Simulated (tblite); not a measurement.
**IPEA1-xTB run of AlSiN2H7O (SMILES [NH2][Al]([NH2])[O][SiH3])**

Aim: the energy difference between two shapes of AlSiN2H7O at IPEA1-xTB, from 2 runs. The job is set up through an ASE script.

The calculation is run with tblite 0.8.0.

4 further runs of the same task are left out: 1 that didn't finish, 3 set aside as unsound or not needed.

## Step 1: The system as given

AlSiN2H7O: 12 atoms, total charge 0, spin state singlet. As SMILES, `[NH2][Al]([NH2])[O][SiH3]`. Geometry: relaxed at PBE0-D4/def2-TZVP.

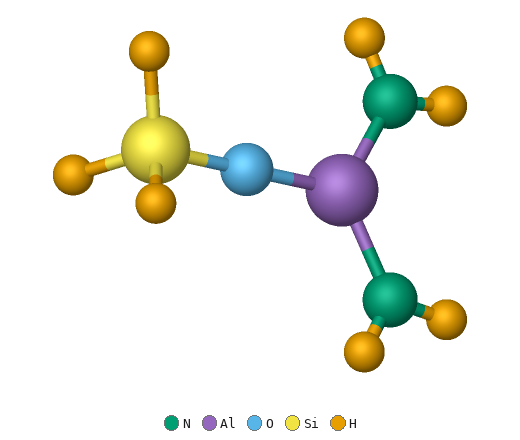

The structure, seen from a chosen angle (nitrogen teal, aluminium purple, oxygen blue, silicon yellow, hydrogen amber).

## Step 2: A single-point energy at IPEA1-xTB

The input, input.xyz:

```xyz
12

N     -1.563400     0.011300     1.684000
Al    -0.307800    -0.548700     0.582300
N      0.322800    -2.192800     0.640000
O      0.309100     0.521500    -0.563500
Si     0.903300     1.550500    -1.657900
H     -1.999800    -0.538700     2.403900
H     -1.942700     0.943000     1.676800
H      0.028900    -2.911400     1.279200
H      1.040400    -2.541300     0.027100
H      0.935600     2.935600    -1.112100
H      2.290100     1.166500    -2.040800
H      0.060500     1.549500    -2.885200
```

The input, run.py:

```python
import json
import numpy as np
from ase.io import read
from tblite.ase import TBLite
from ase.units import kJ, mol as mol_
from ase.units import Debye

system = read("input.xyz")
start = system.get_positions()

system.calc = TBLite(method="IPEA1-xTB", verbosity=0)
print(f"Energy: {system.get_potential_energy() / (kJ / mol_):.6f} kJ/mol")
print(f"Dipole: {np.linalg.norm(system.get_dipole_moment()) / Debye:.4f} D")
for a, q in zip(system, system.get_charges()):
    print(f"{a.symbol}{a.index + 1} {q:+.4f}")
json.dump(dict(energy=system.get_potential_energy(), forces=system.get_forces().tolist(), dipole=system.get_dipole_moment().tolist(), charges=system.get_charges().tolist(),
               symbols=system.get_chemical_symbols(), start=start.tolist(), final=system.positions.tolist()), open("results.json", "w"))
```

On the command line:

```bash
python run.py
```

What it wrote:

```text
Energy: -51747.518080 kJ/mol
Dipole: 3.8707 D
N1 -0.3827
Al2 +0.3596
N3 -0.3828
O4 -0.2876
Si5 +0.1936
H6 +0.1705
H7 +0.1710
H8 +0.1704
H9 +0.1710
H10 -0.0610
H11 -0.0610
H12 -0.0610
```

Wall time 0.46 s (1 thread of Arm Neoverse V2, shared host).

## Step 3: The distorted shape at the same level

The input, input.xyz:

```xyz
12

N     -1.563363    -0.034175     1.751131
Al    -0.349373    -0.542129     0.612076
N      0.353625    -2.133829     0.658284
O      0.317499     0.608097    -0.590934
Si     0.870765     1.520533    -1.750263
H     -1.988725    -0.528423     2.417161
H     -1.975227     0.979157     1.666320
H      0.120568    -2.948465     1.230156
H      0.997310    -2.480927     0.079120
H      1.015656     2.939974    -1.058631
H      2.285560     1.126653    -2.086266
H      0.127548     1.566926    -2.937683
```

The input, calc.py:

```python
import json
import numpy as np
from ase.io import read
from tblite.ase import TBLite
from ase.units import Debye

system = read("input.xyz")
start = system.get_positions()

system.calc = TBLite(method="IPEA1-xTB", charge=0, multiplicity=1, verbosity=0)
print(f"Potential energy: {system.get_potential_energy():.6f} eV")
print(f"Dipole: {np.linalg.norm(system.get_dipole_moment()) / Debye:.4f} D")
print("Charges:", np.round(system.get_charges(), 4))
json.dump(dict(energy=system.get_potential_energy(), forces=system.get_forces().tolist(), dipole=system.get_dipole_moment().tolist(), charges=system.get_charges().tolist(),
               symbols=system.get_chemical_symbols(), start=start.tolist(), final=system.positions.tolist()), open("results.json", "w"))
```

On the command line:

```bash
python calc.py
```

What it wrote:

```text
Potential energy: -535.434126 eV
Dipole: 4.7375 D
Charges: [-0.3764  0.3655 -0.3834 -0.2869  0.1855  0.1801  0.1688  0.1717  0.1732
 -0.0741 -0.0704 -0.0537]
```

Wall time 0.48 s (1 thread of Arm Neoverse V2, shared host).

## Step 4: Results

Level: IPEA1-xTB.

```
                                 quantity         value
                first shape: total energy  -19.70959 Eh
               first shape: dipole moment        3.87 D
    first shape: largest force on an atom    1.609 eV/Å
            distorted shape: total energy  -19.67684 Eh
           distorted shape: dipole moment        4.74 D
distorted shape: largest force on an atom    8.124 eV/Å
   energy change with the atoms displaced      0.891 eV
```

With the atoms displaced the energy rises by 0.89 eV (20.5 kcal/mol). The first shape isn't relaxed at this level, so the change isn't measured from a minimum. The largest force (first shape) is 1.61 eV/Å: the shape isn't a stationary point for this species at this level. Mulliken charges (first shape) run from -0.38 on N3 to +0.36 on Al2.
